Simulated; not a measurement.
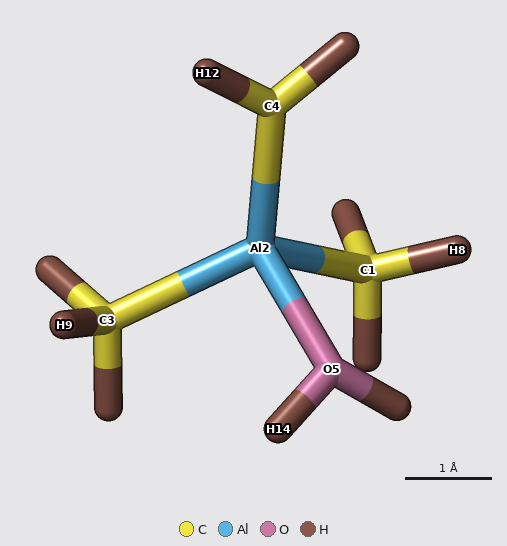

Figure 1. The structure (stick view, seen at a tilt; atoms are numbered from 1 in the order of the input). Sticks mark near contacts.

# Single-point calculation, with input and output: C3H10AlO

System: C3H10AlO, multiplicity 2.
Method: B3LYP/def2-SVP, UKS.

The geometry was optimised with wB97X-V/def2-SVP.

## Input
```yaml
crystal:
  periodic: [false, false, false]
  atoms:
    - {symbol: C, position_ang: [-0.699823, 0.829874, -1.737800]}
    - {symbol: Al, position_ang: [0.066683, -0.114543, -0.169941]}
    - {symbol: C, position_ang: [1.715995, 0.605355, 0.666405]}
    - {symbol: C, position_ang: [-0.224189, -2.044529, -0.057455]}
    - {symbol: O, position_ang: [-1.243367, 0.685760, 1.221444]}
    - {symbol: H, position_ang: [-0.661943, 1.932991, -1.654859]}
    - {symbol: H, position_ang: [-0.137400, 0.576340, -2.655786]}
    - {symbol: H, position_ang: [-1.750663, 0.550154, -1.945051]}
    - {symbol: H, position_ang: [1.895896, 0.212519, 1.685634]}
    - {symbol: H, position_ang: [1.736858, 1.710224, 0.729892]}
    - {symbol: H, position_ang: [2.606400, 0.319727, 0.075707]}
    - {symbol: H, position_ang: [0.330595, -2.725072, 0.609188]}
    - {symbol: H, position_ang: [-0.949719, -2.606916, -0.667907]}
    - {symbol: H, position_ang: [-0.784067, 1.183195, 1.914407]}
    - {symbol: H, position_ang: [-1.884655, 1.290132, 0.818912]}
basis:
  gaussian: {orbitals: def2-SVP}
magnetization: {spin_polarized: true, initial_magnetization: 1}
hamiltonian: {xc: {name: B3LYP}}
```

Command:
```bash
dft run in.yaml --threads 8 --pin off --max-ram 17400MiB --events-out events.jsonl --progress --plain --runs-dir runs
```

## What the program printed
```
Functional definition: B3LYP
  name "B3LYP"
  parameter a0 = 0.2
  parameter ax = 0.72
  parameter ac = 0.81
  exchange = (1 - a0 - ax)*slater_x + ax*b88_x + a0*exact_x
  correlation = (1 - ac)*vwn_rpa_c + ac*lyp_c
1423 factors; their error is unknown
mean field evaluation 1: about -11896.2681 eV, gradient 5.9e1 eV
mean field evaluation 2: about -11887.9304 eV, gradient 7.0e1 eV
mean field evaluation 4: about -11912.1785 eV, gradient 3.1e0 eV
mean field evaluation 8: about -11912.2198 eV, gradient 1.2e-1 eV
mean field evaluation 16: about -11912.2865 eV, gradient 8.0e-5 eV
mean field -11912.28647953 eV, -437.7684536849 hartree, gradient 3.9e-5 eV, S^2 0.752961; 0 other end points of the search recorded, 0 dependent functions left out
reference -11912.28673862 eV, -437.7684632063 hartree; 25, 24 occupied and 99, 100 virtual orbitals, 1423 factors
Total energy: -11912.28673862 eV, -437.7684632063 hartree
```

## Summary

```csv
quantity,value
outcome,converged
total energy,−437.768463 hartree
basis functions,124
⟨S²⟩,0.753
SCF solution under orbital rotations,stable
hardware,"8 threads of Arm Neoverse V2, 24 GiB of memory available, shared host"
wall time,1.4 s (CPU time 9.6 s)
peak memory,0.43 GiB
```
